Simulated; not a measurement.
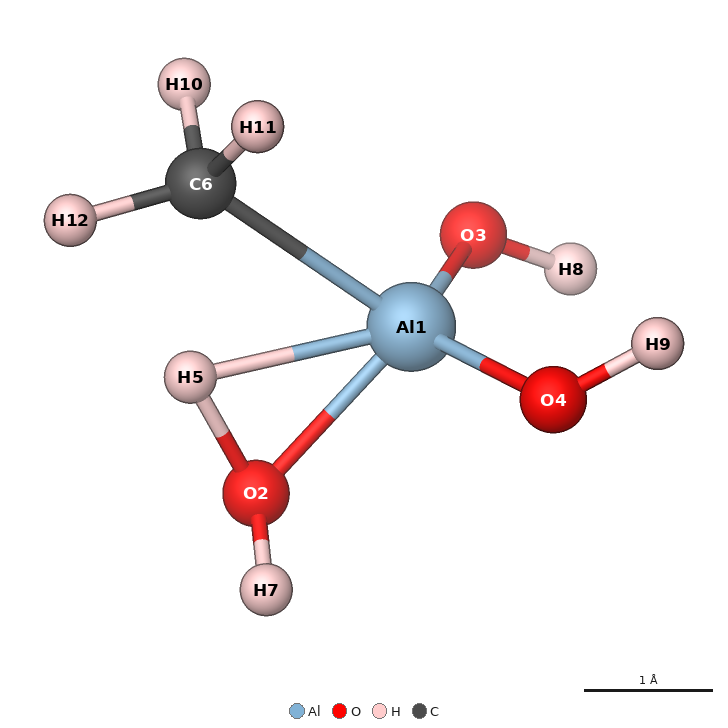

(Drawn from a calculation with the program.)

Orthographic view. Atoms fade into the background with distance from the viewer. Geometry: start.

Give the geometry as a Z-matrix, atoms in numerical order, with these reference atoms: 2 to 1; 3 to 1, 2; 4 to 1, 3, 2; 5 to 2, 1, 3; 6 to 1, 3, 2; 7 to 2, 5, 6; 8 to 3, 1, 4; 9 to 4, 1, 3; 10 to 6, 5, 2; 11 to 6, 10, 5; 12 to 6, 10, 11.

```
Al 
O    1   1.793
O    1   1.709   2   117.2
O    1   1.719   3   122.8   2   130.4
H    2   1.159   1    72.8   3  -110.2
C    1   2.144   3   107.7   2   -91.1
H    2   0.966   5   113.2   6   124.6
H    3   0.957   1   124.8   4    36.4
H    4   0.958   1   124.1   3    38.3
H    6   1.102   5   121.3   2    74.7
H    6   1.103  10   109.3   5   164.4
H    6   1.108  10   105.7  11   112.3
```

Timing: the PBE0-D4/def2-SVP run behind this (12 atoms in its input) took 44 s of wall time on 8 threads of Intel Xeon at 2.6 GHz. The host was shared with other jobs. The program was a development build.
